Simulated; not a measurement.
TiHClOF2: molecular dynamics (part 1 of 2)

System: TiHClOF2.
Method: RKS B3LYP-D4/def2-SVP.

One setting was made poor on purpose. It belongs to a series of runs on one base structure; here: dynamics from the start. Figures and captions count atoms from 1; the log counts them from 0 in places.

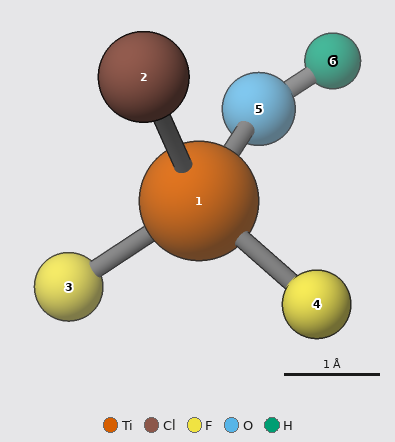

**Figure 1.** The starting structure (ball-and-stick view, seen at a tilt; atoms are numbered from 1 in the order of the input). Sticks mark near contacts. Bond lengths as drawn: Cl–Ti 2.20 Å, F–Ti 1.74 Å, H–O 0.97 Å and O–Ti 1.75 Å.

**Input file**
```yaml
crystal:
  periodic: [false, false, false]
  atoms:
    - { symbol: Ti, position_ang: [0.040086, -0.031019, 0.108288] }
    - { symbol: Cl, position_ang: [0.12841, 0.180743, 2.29714] }
    - { symbol: F, position_ang: [1.641094, 0.001249, -0.571749] }
    - { symbol: F, position_ang: [-0.904245, 1.281701, -0.533955] }
    - { symbol: O, position_ang: [-0.721343, -1.552563, -0.311493] }
    - { symbol: H, position_ang: [-1.583501, -1.985911, -0.343431] }
basis:
  gaussian: { orbitals: def2-SVP }
hamiltonian:
  xc: b3lyp
  dispersion: d4
md:
  timestep: 4.0
  n_steps: 40
  ensemble: nvt_nose_hoover
  temperature: 100.0
  initial_velocities: maxwell_boltzmann
  seed: 737258
  nose_hoover: { tau: 20.0, chain_length: 5 }
```

Launched with:
```bash
dft run input.yaml --threads 2 --pin off --max-ram 3072MiB --backend cpu --events-out ev --progress --plain --runs-dir out
```

**Output**
```
Engine: dft, x86_64-unknown-linux-gnu
Functional definition: B3LYP
  parameter a0 = 0.2
  parameter ax = 0.72
  parameter ac = 0.81
  exchange = (1 - a0 - ax)*slater_x + ax*b88_x + a0*exact_x
  correlation = (1 - ac)*vwn_rpa_c + ac*lyp_c
1040 factors; integrals over basis functions are off by at most 2.0e-4 eV
mean field evaluation 1: about -43119.4310 eV, gradient 7.8e1 eV
mean field evaluation 2: about -42820.5515 eV, gradient 4.1e2 eV
mean field evaluation 4: about -43128.8261 eV, gradient 2.6e1 eV
mean field evaluation 8: about -43130.2928 eV, gradient 8.5e-2 eV
mean field evaluation 16: about -43130.3237 eV, gradient 3.8e-5 eV
mean field -43130.32373222 eV, -1585.0101623758 hartree, gradient 3.8e-5 eV, S^2 0.000000; 0 other end points of the search recorded, 0 dependent functions left out
the calculation of the forces begins
reference -43130.32407907 eV, -1585.0101751222 hartree; 33, 33 occupied and 63, 63 virtual orbitals, 1040 factors
md step     0: t =     0.00 fs  T =   100.0 K  F+E_penalty+E_count = -43130.54695477 eV  E_kin = 0.051704 eV  conserved = -43130.49525077 eV  (29 SCF iters)
these checks for a lower state are left out or cut short: starts, cluster_reference, orbital_swaps, neighbouring_geometries, increment
1040 factors; integrals over basis functions are off by at most 1.6e-4 eV
mean field -43130.25143580 eV, -1585.0075055313 hartree, gradient 2.7e-5 eV, S^2 0.000000; 0 other end points of the search recorded, 0 dependent functions left out
[... from here on the field's lines of each further geometry are left out, up to the last ...]
md step     1: t =     4.00 fs  T =   291.0 K  F+E_penalty+E_count = -43130.47501635 eV  E_kin = 0.150447 eV  conserved = -43130.32158013 eV  (35 SCF iters, 7 dispersion substeps)
md step     2: t =     8.00 fs  T =    74.7 K  F+E_penalty+E_count = -43128.77016334 eV  E_kin = 0.038631 eV  conserved = -43128.71696990 eV  (41 SCF iters, 9 dispersion substeps)
md step     3: t =    12.00 fs  T =  4913.9 K  F+E_penalty+E_count = -43128.60294089 eV  E_kin = 2.540659 eV  conserved = -43122.92152863 eV  (41 SCF iters, 9 dispersion substeps)
md step     4: t =    16.00 fs  T =  8990.3 K  F+E_penalty+E_count = -43123.20002308 eV  E_kin = 4.648343 eV  conserved = -43098.98045609 eV  (84 SCF iters, 17 dispersion substeps)
md step     5: t =    20.00 fs  T =  1503.4 K  F+E_penalty+E_count = -43122.96494020 eV  E_kin = 0.777311 eV  conserved = -43099.00337077 eV  (77 SCF iters, 23 dispersion substeps)
md step     6: t =    24.00 fs  T =   573.4 K  F+E_penalty+E_count = -43122.96684373 eV  E_kin = 0.296455 eV  conserved = -43099.01064689 eV  (64 SCF iters, 23 dispersion substeps)
md step     7: t =    28.00 fs  T =   331.3 K  F+E_penalty+E_count = -43122.99967464 eV  E_kin = 0.171287 eV  conserved = -43099.01622033 eV  (59 SCF iters, 23 dispersion substeps)
md step     8: t =    32.00 fs  T =   199.7 K  F+E_penalty+E_count = -43123.00241281 eV  E_kin = 0.103277 eV  conserved = -43099.01686546 eV  (62 SCF iters, 23 dispersion substeps)
md step     9: t =    36.00 fs  T =   108.5 K  F+E_penalty+E_count = -43122.98605703 eV  E_kin = 0.056113 eV  conserved = -43099.01558086 eV  (58 SCF iters, 23 dispersion substeps)
md step    10: t =    40.00 fs  T =    65.3 K  F+E_penalty+E_count = -43122.97687108 eV  E_kin = 0.033758 eV  conserved = -43099.01483808 eV  (184 SCF iters, 23 dispersion substeps)
md step    11: t =    44.00 fs  T =    65.7 K  F+E_penalty+E_count = -43122.98552235 eV  E_kin = 0.033995 eV  conserved = -43099.01537575 eV  (59 SCF iters, 23 dispersion substeps)
md step    12: t =    48.00 fs  T =    83.7 K  F+E_penalty+E_count = -43123.00316338 eV  E_kin = 0.043273 eV  conserved = -43099.01671913 eV  (58 SCF iters, 23 dispersion substeps)
md step    13: t =    52.00 fs  T =    86.2 K  F+E_penalty+E_count = -43123.01203777 eV  E_kin = 0.044588 eV  conserved = -43099.01747103 eV  (56 SCF iters, 23 dispersion substeps)
md step    14: t =    56.00 fs  T =    65.4 K  F+E_penalty+E_count = -43123.00567738 eV  E_kin = 0.033790 eV  conserved = -43099.01662744 eV  (56 SCF iters, 23 dispersion substeps)
md step    15: t =    60.00 fs  T =    48.5 K  F+E_penalty+E_count = -43122.99900043 eV  E_kin = 0.025084 eV  conserved = -43099.01557994 eV  (53 SCF iters, 23 dispersion substeps)
md step    16: t =    64.00 fs  T =    58.8 K  F+E_penalty+E_count = -43123.00668697 eV  E_kin = 0.030377 eV  conserved = -43099.01620654 eV  (59 SCF iters, 23 dispersion substeps)
md step    17: t =    68.00 fs  T =    80.2 K  F+E_penalty+E_count = -43123.02010324 eV  E_kin = 0.041474 eV  conserved = -43099.01735357 eV  (59 SCF iters, 23 dispersion substeps)
md step    18: t =    72.00 fs  T =    85.2 K  F+E_penalty+E_count = -43123.02330498 eV  E_kin = 0.044064 eV  conserved = -43099.01724787 eV  (53 SCF iters, 23 dispersion substeps)
md step    19: t =    76.00 fs  T =    75.4 K  F+E_penalty+E_count = -43123.01746095 eV  E_kin = 0.038973 eV  conserved = -43099.01631773 eV  (52 SCF iters, 23 dispersion substeps)
md step    20: t =    80.00 fs  T =    74.7 K  F+E_penalty+E_count = -43123.01603668 eV  E_kin = 0.038619 eV  conserved = -43099.01583133 eV  (52 SCF iters, 23 dispersion substeps)
md step    21: t =    84.00 fs  T =    96.6 K  F+E_penalty+E_count = -43123.02632178 eV  E_kin = 0.049952 eV  conserved = -43099.01633984 eV  (51 SCF iters, 23 dispersion substeps)
md step    22: t =    88.00 fs  T =   127.1 K  F+E_penalty+E_count = -43123.04076762 eV  E_kin = 0.065711 eV  conserved = -43099.01728904 eV  (50 SCF iters, 23 dispersion substeps)
md step    23: t =    92.00 fs  T =   138.7 K  F+E_penalty+E_count = -43123.04534638 eV  E_kin = 0.071729 eV  conserved = -43099.01733713 eV  (52 SCF iters, 23 dispersion substeps)
md step    24: t =    96.00 fs  T =   129.1 K  F+E_penalty+E_count = -43123.03965988 eV  E_kin = 0.066766 eV  conserved = -43099.01617859 eV  (50 SCF iters, 23 dispersion substeps)
md step    25: t =   100.00 fs  T =   126.7 K  F+E_penalty+E_count = -43123.04014828 eV  E_kin = 0.065519 eV  conserved = -43099.01576824 eV  (50 SCF iters, 23 dispersion substeps)
md step    26: t =   104.00 fs  T =   140.4 K  F+E_penalty+E_count = -43123.05247110 eV  E_kin = 0.072616 eV  conserved = -43099.01681058 eV  (50 SCF iters, 23 dispersion substeps)
md step    27: t =   108.00 fs  T =   144.6 K  F+E_penalty+E_count = -43123.06250645 eV  E_kin = 0.074754 eV  conserved = -43099.01737506 eV  (50 SCF iters, 23 dispersion substeps)
md step    28: t =   112.00 fs  T =   127.5 K  F+E_penalty+E_count = -43123.06306830 eV  E_kin = 0.065911 eV  conserved = -43099.01682019 eV  (51 SCF iters, 23 dispersion substeps)
md step    29: t =   116.00 fs  T =   109.3 K  F+E_penalty+E_count = -43123.06344284 eV  E_kin = 0.056490 eV  conserved = -43099.01621813 eV  (52 SCF iters, 23 dispersion substeps)
md step    30: t =   120.00 fs  T =   107.8 K  F+E_penalty+E_count = -43123.07281087 eV  E_kin = 0.055716 eV  conserved = -43099.01635633 eV  (52 SCF iters, 23 dispersion substeps)
md step    31: t =   124.00 fs  T =   117.6 K  F+E_penalty+E_count = -43123.08886336 eV  E_kin = 0.060812 eV  conserved = -43099.01705169 eV  (51 SCF iters, 23 dispersion substeps)
md step    32: t =   128.00 fs  T =   121.9 K  F+E_penalty+E_count = -43123.10216987 eV  E_kin = 0.063025 eV  conserved = -43099.01747387 eV  (51 SCF iters, 23 dispersion substeps)
md step    33: t =   132.00 fs  T =   116.0 K  F+E_penalty+E_count = -43123.10885621 eV  E_kin = 0.059954 eV  conserved = -43099.01706157 eV  (51 SCF iters, 21 dispersion substeps)
md step    34: t =   136.00 fs  T =   114.2 K  F+E_penalty+E_count = -43123.11644465 eV  E_kin = 0.059023 eV  conserved = -43099.01654152 eV  (51 SCF iters, 21 dispersion substeps)
md step    35: t =   140.00 fs  T =   127.6 K  F+E_penalty+E_count = -43123.13227946 eV  E_kin = 0.065963 eV  conserved = -43099.01679451 eV  (52 SCF iters, 21 dispersion substeps)
md step    36: t =   144.00 fs  T =   147.8 K  F+E_penalty+E_count = -43123.15274174 eV  E_kin = 0.076418 eV  conserved = -43099.01714731 eV  (51 SCF iters, 21 dispersion substeps)
md step    37: t =   148.00 fs  T =   165.4 K  F+E_penalty+E_count = -43123.17319079 eV  E_kin = 0.085512 eV  conserved = -43099.01662962 eV  (49 SCF iters, 21 dispersion substeps)
md step    38: t =   152.00 fs  T =   191.6 K  F+E_penalty+E_count = -43123.20090448 eV  E_kin = 0.099054 eV  conserved = -43099.01528118 eV  (56 SCF iters, 21 dispersion substeps)
md step    39: t =   156.00 fs  T =   250.8 K  F+E_penalty+E_count = -43123.25279021 eV  E_kin = 0.129653 eV  conserved = -43099.01321727 eV  (56 SCF iters, 21 dispersion substeps)
the calculation of the forces begins
reference -43123.13719094 eV, -1584.7460618547 hartree; 33, 33 occupied and 63, 63 virtual orbitals, 1039 factors
1039 factors; integrals over basis functions are off by at most 2.9e-4 eV
mean field evaluation 448: about -43123.1292 eV, gradient 3.3e-1 eV
mean field -43123.22433110 eV, -1584.7492641968 hartree, gradient 1.4e-5 eV, S^2 0.000000; 3 other end points of the search recorded, 0 dependent functions left out
the calculation of the forces begins
reference -43123.22469420 eV, -1584.7492775405 hartree; 33, 33 occupied and 63, 63 virtual orbitals, 1039 factors
the trajectory goes on in another electronic state from step 40 on, where its energy jumps by -93.327 meV, which the conserved energy leaves out
md step    40: t =   160.00 fs  T =   359.0 K  F+E_penalty+E_count = -43123.43929968 eV  E_kin = 0.185637 eV  conserved = -43099.00813382 eV  (162 SCF iters, 21 dispersion substeps)
```

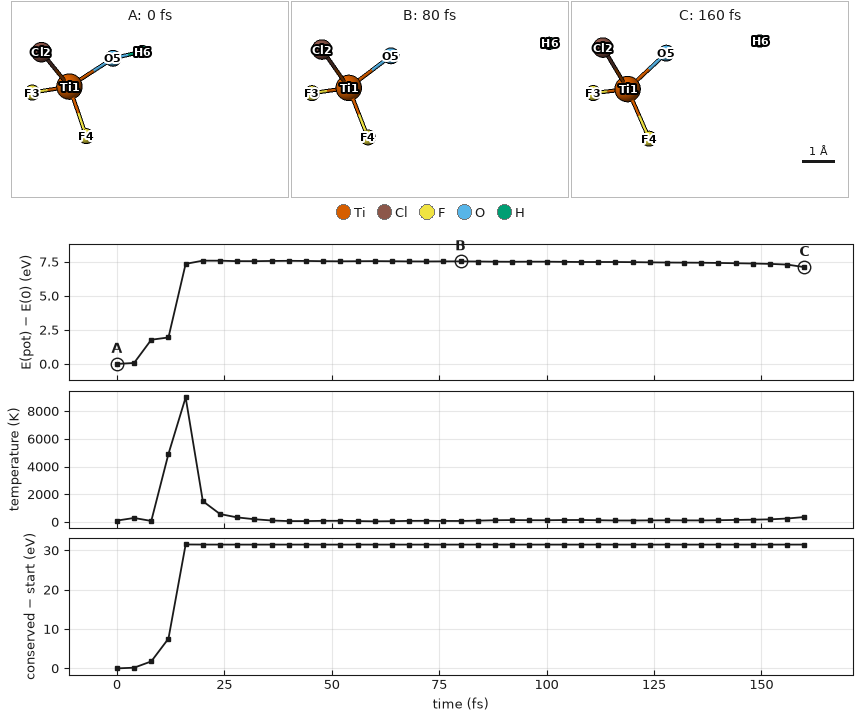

**Figure 2.** Frames of the molecular dynamics (ball-and-stick, seen at a tilt) above the curves, on which the letters mark them. The trajectory kept here has 41 frames over 160 fs. The temperature starts at 100 K, ranges from 49 to 8990 K and averages 144 K over the second half. The potential energy ends 7.108 eV above its first value. The conserved quantity stays within 32 eV. After an unweighted best fit of the last frame on the first, the root-mean-square displacement is 0.72 Å, and H6 has moved furthest (1.51 Å).

```
Total energy: -43123.43966279 eV, -1584.7571774901 hartree
Atom 0 at     0.089432     0.068266     0.057843 Å, force    -0.272154    -0.357698     0.096689 eV/Å
Atom 1 at     0.060237     0.027725     2.365769 Å, force     0.136865     0.114010    -0.253958 eV/Å
Atom 2 at     1.690208     0.012429    -0.666396 Å, force    -0.043015     0.084936     0.073787 eV/Å
Atom 3 at    -0.942031     1.274998    -0.707512 Å, force     0.077753    -0.098146     0.096055 eV/Å
Atom 4 at    -0.618274    -1.472918     0.006450 Å, force    -0.436588    -0.017751     0.006980 eV/Å
Atom 5 at    -3.378641    -2.667746    -0.352916 Å, force     0.537139     0.274650    -0.019552 eV/Å
Dipole moment:    -0.633893    -0.289943    -0.011230 e Å
```

**Trajectory as extended XYZ (Å, eV, eV/Å), 41 frames, from step=0 to step=40**
```
6
Properties=species:S:1:pos:R:3:forces:R:3 step=0 time_fs=0.0 energy=-43130.54695 temperature=100.0
Ti    0.0401   -0.0310    0.1083    0.0022   0.0038   0.0049
Cl    0.1284    0.1807    2.2971   -0.0004  -0.0003  -0.0059
F     1.6411    0.0012   -0.5717   -0.0020   0.0007   0.0005
F    -0.9042    1.2817   -0.5340    0.0018  -0.0043   0.0012
O    -0.7213   -1.5526   -0.3115    0.0022   0.0016   0.0000
H    -1.5835   -1.9859   -0.3434   -0.0039  -0.0015  -0.0007
6
Properties=species:S:1:pos:R:3:forces:R:3 step=1 time_fs=4.0 energy=-43130.47502 temperature=291.0
Ti    0.0471   -0.0267    0.1058   -0.6935  -0.2937   0.2456
Cl    0.1265    0.1775    2.3043    0.0246   0.0129  -0.1410
F     1.6310    0.0009   -0.5757    0.4353   0.0179  -0.1735
F    -0.9049    1.2793   -0.5408    0.0571  -0.0236   0.0200
O    -0.7279   -1.5559   -0.3037    2.7526   1.5915   0.3349
H    -1.5416   -1.9711   -0.3974   -2.5762  -1.3050  -0.2861
6
Properties=species:S:1:pos:R:3:forces:R:3 step=2 time_fs=8.0 energy=-43128.77016 temperature=74.7
Ti    0.0516   -0.0235    0.1042   -1.0490  -0.1479   0.5456
Cl    0.1248    0.1744    2.3107    0.0437   0.0345  -0.1205
F     1.6247    0.0008   -0.5810    0.8434   0.0182  -0.3438
F    -0.9051    1.2768   -0.5473   -0.0097   0.0919  -0.0313
O    -0.7082   -1.5441   -0.2930   -5.2846  -2.9690  -1.0238
H    -1.8889   -2.1533   -0.4925    5.4563   2.9722   0.9739
6
Properties=species:S:1:pos:R:3:forces:R:3 step=3 time_fs=12.0 energy=-43128.60294 temperature=4913.9
Ti    0.0526   -0.0209    0.1043   -1.0582  -0.5752   0.3948
Cl    0.1234    0.1717    2.3160    0.0472   0.0288  -0.3596
F     1.6255    0.0007   -0.5885    0.5536   0.0290  -0.2017
F    -0.9054    1.2752   -0.5535    0.1279  -0.0800   0.0702
O    -0.7389   -1.5607   -0.2926   21.3313  10.8132   4.6280
H    -1.4077   -1.8847   -0.4373  -21.0019 -10.2158  -4.5317
6
Properties=species:S:1:pos:R:3:forces:R:3 step=4 time_fs=16.0 energy=-43123.20002 temperature=8990.3
Ti    0.0505   -0.0211    0.1054    0.2960   1.1510   0.3142
Cl    0.1229    0.1705    2.3174   -0.0422   0.0238   0.8367
F     1.6292    0.0009   -0.5933    1.0628  -0.0101  -0.4172
F    -0.9048    1.2739   -0.5561   -0.5157   0.5206  -0.3002
O    -0.6016   -1.4915   -0.2594   -1.1893  -1.8933  -0.5799
H    -3.5526   -2.9115   -0.9232    0.3884   0.2080   0.1464
6
Properties=species:S:1:pos:R:3:forces:R:3 step=5 time_fs=20.0 energy=-43122.96494 temperature=1503.4
Ti    0.0505   -0.0187    0.1063    0.8900   1.8410   0.1876
Cl    0.1226    0.1702    2.3202   -0.0576  -0.0657   0.9401
F     1.6359    0.0009   -0.5969    0.9324   0.0734  -0.3603
F    -0.9073    1.2763   -0.5584   -0.5545   0.5196  -0.3466
O    -0.5678   -1.4826   -0.2531   -1.3447  -2.4374  -0.4698
H    -4.1582   -3.1993   -1.0546    0.1344   0.0690   0.0490
6
Properties=species:S:1:pos:R:3:forces:R:3 step=6 time_fs=24.0 energy=-43122.96684 temperature=573.4
Ti    0.0528   -0.0128    0.1073    0.8501   1.3483  -0.1200
Cl    0.1223    0.1698    2.3249   -0.0585  -0.0937   0.8240
F     1.6455    0.0014   -0.6012    0.6141   0.1189  -0.2134
F    -0.9122    1.2809   -0.5619   -0.4327   0.3675  -0.2770
O    -0.5593   -1.4960   -0.2531   -1.0636  -1.7872  -0.2439
H    -4.4745   -3.3489   -1.1209    0.0907   0.0462   0.0303
6
Properties=species:S:1:pos:R:3:forces:R:3 step=7 time_fs=28.0 energy=-43122.99967 temperature=331.3
Ti    0.0566   -0.0052    0.1077    0.5531   0.4363  -0.4621
Cl    0.1218    0.1692    2.3311   -0.0592  -0.1076   0.6089
F     1.6561    0.0025   -0.6055    0.2650   0.1487  -0.0578
F    -0.9184    1.2865   -0.5661   -0.2426   0.1550  -0.1602
O    -0.5622   -1.5194   -0.2551   -0.5924  -0.6706   0.0473
H    -4.6761   -3.4439   -1.1617    0.0761   0.0382   0.0239
6
Properties=species:S:1:pos:R:3:forces:R:3 step=8 time_fs=32.0 energy=-43123.00241 temperature=199.7
Ti    0.0609    0.0017    0.1067    0.2341  -0.3300  -0.6870
Cl    0.1213    0.1684    2.3380   -0.0581  -0.1154   0.3731
F     1.6659    0.0044   -0.6092   -0.0125   0.1668   0.0621
F    -0.9248    1.2917   -0.5704   -0.0528  -0.0505  -0.0447
O    -0.5693   -1.5425   -0.2562   -0.1797   0.2950   0.2757
H    -4.8161   -3.5095   -1.1889    0.0688   0.0342   0.0208
6
Properties=species:S:1:pos:R:3:forces:R:3 step=9 time_fs=36.0 energy=-43122.98606 temperature=108.5
Ti    0.0651    0.0062    0.1038   -0.0175  -0.7679  -0.7559
Cl    0.1206    0.1672    2.3449   -0.0558  -0.1216   0.1679
F     1.6736    0.0071   -0.6116   -0.1726   0.1725   0.1261
F    -0.9302    1.2955   -0.5741    0.0941  -0.2072   0.0408
O    -0.5765   -1.5583   -0.2547    0.0875   0.8925   0.4022
H    -4.9178   -3.5569   -1.2076    0.0642   0.0316   0.0189
6
Properties=species:S:1:pos:R:3:forces:R:3 step=10 time_fs=40.0 energy=-43122.97687 temperature=65.3
Ti    0.0685    0.0077    0.0993   -0.1797  -0.8896  -0.6872
Cl    0.1198    0.1658    2.3514   -0.0536  -0.1291   0.0170
F     1.6787    0.0106   -0.6127   -0.2114   0.1659   0.1326
F    -0.9340    1.2971   -0.5769    0.1778  -0.2954   0.0834
O    -0.5817   -1.5635   -0.2498    0.2062   1.1183   0.4364
H    -4.9936   -3.5921   -1.2206    0.0606   0.0299   0.0177
```

Cost: the B3LYP-D4/def2-SVP dynamics run behind this (6 atoms in its input) needed 2.3 min of wall time on 2 threads of AMD EPYC 7R43 (Zen 3), with a peak memory of 0.24 GiB. The host was shared, so the time is rough. The program was a development build.
